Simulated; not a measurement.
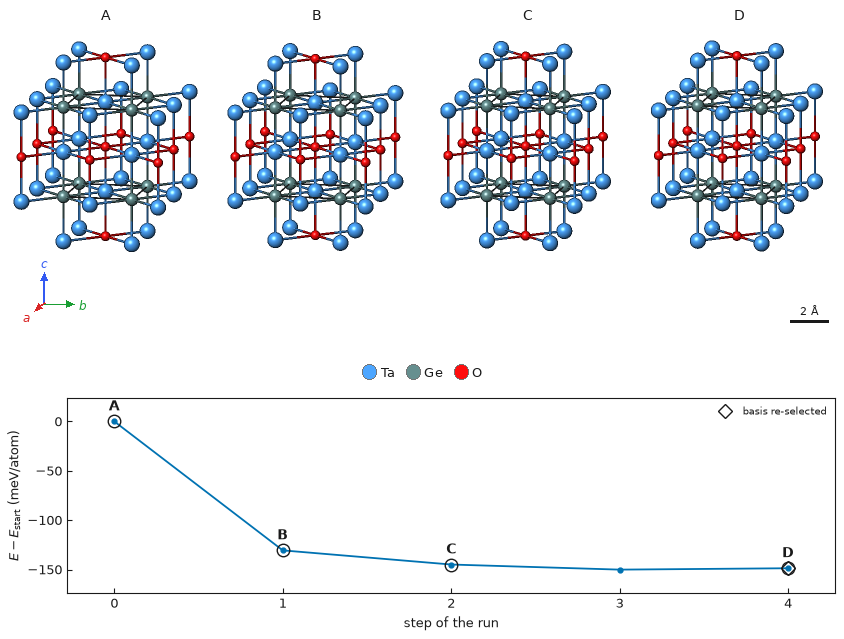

Frames of a relaxation of crystalline Ta2GeO (a generated structure, set up in Cmmm) (coarse preliminary run), marked on the history of the run. A ball-and-stick model of the cell of the calculation, seen slightly off an axis.

Theory: DFT PBE, scalar-relativistic, plane waves, PAW. Set-up: plane-wave cutoff 420 eV; k-point mesh 4 × 4 × 4; occupations gaussian; smearing width 0.1 eV; no spin polarisation; cell and atoms relaxed; force threshold 0.04 eV/Å; at most 70 steps.

What happens along the run?

Answer. The energy falls by 149 meV per atom in 3 accepted moves (4 points after the start). All forces vanish by symmetry, so only the cell relaxes. The pressure goes from −14.39 to 0.11 GPa. At 1 point the geometry stayed and the basis and grid were re-selected for the new cell (energy shift of 1.4 meV per atom at most each time). No atom moves by more than 0.005 Å relative to the cell. The drawn cell changes as follows: a = b 3.768 → 3.519 Å (−6.6 %), c 4.906 → 4.942 Å (+0.7 %), γ 90.6° → 90.0°; the volume changes by −12.2 %. Near-neighbour distances that change, for instance: O–Ta 2.678 → 2.488 Å, Ge–Ta 2.678 → 2.488 Å, Ge–Ta 2.651 → 2.488 Å, O–Ta 2.651 → 2.488 Å. The space group (tolerance 0.01 Å) goes from Cmmm (No. 65) to P4/mmm (No. 123). The run took 9.7 s on 1 thread of Intel(R) Xeon(R) Platinum 8488C (Sapphire Rapids), with other jobs on the host, peak memory 0.46 GiB. Energy changes below include the shifts from bases selected anew. From step 0 to 1: volume −10.2 %, energy −131 meV per atom. From step 1 to 2: volume −4.5 %, energy −14.3 meV per atom. From step 2 to 4: volume +2.4 %, energy −3.8 meV per atom.

```csv
step,"E − E(0), meV/atom","pressure, GPa","volume, Å³/atom",note
0,0.00,-14.39,17.416,
1,-130.61,-2.37,15.631,
2,-144.95,4.60,14.934,
3,-150.11,0.28,15.300,
4,-148.72,0.11,15.300,"same geometry, new basis"
```

Limits of the set-up: the k-point mesh may be coarse for a cell with partly filled bands.
